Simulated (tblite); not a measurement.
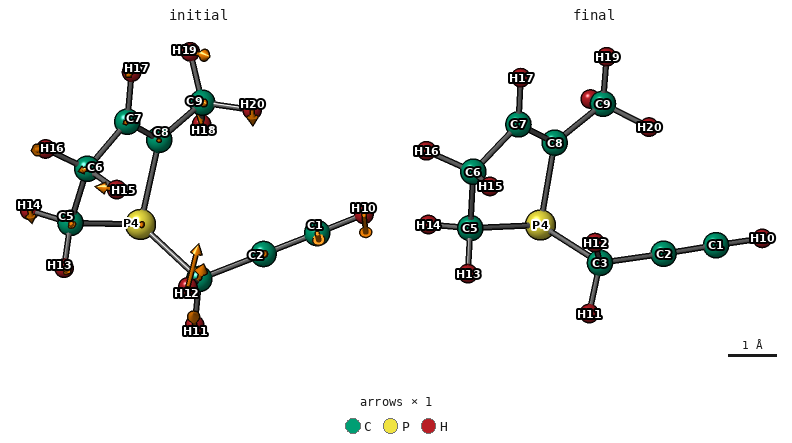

The structure of C8H11P before (left) and after (right) a relaxation, at one scale. The orange arrows give the displacements, at their true length.

The picture is a ball-and-stick view, seen at a tilt.

Level of theory: GFN2-xTB geometry optimisation, gas phase in tblite. 

Question: Summarise the run.

Answer: H12 moves most after the best rigid fit: 0.99 Å. By element the largest moves are H 0.99 Å, C 0.57 Å, P 0.13 Å. Near-neighbour distances that change, for instance: C5–C6 1.472 → 1.534 Å, C6–C7 1.448 → 1.496 Å, C7–H17 1.121 → 1.081 Å, C6–H15 1.135 → 1.095 Å. Bond angles that change, for instance: C3–P4–C8 112.0° → 96.9°, C3–P4–C5 106.0° → 98.0°, P4–C5–C6 100.9° → 108.9°. Among other motions, torsion angles change about C8–C9 by about 30°, C3–P4 by about 30°. After 136 geometry steps the energy has fallen by 0.780 eV.
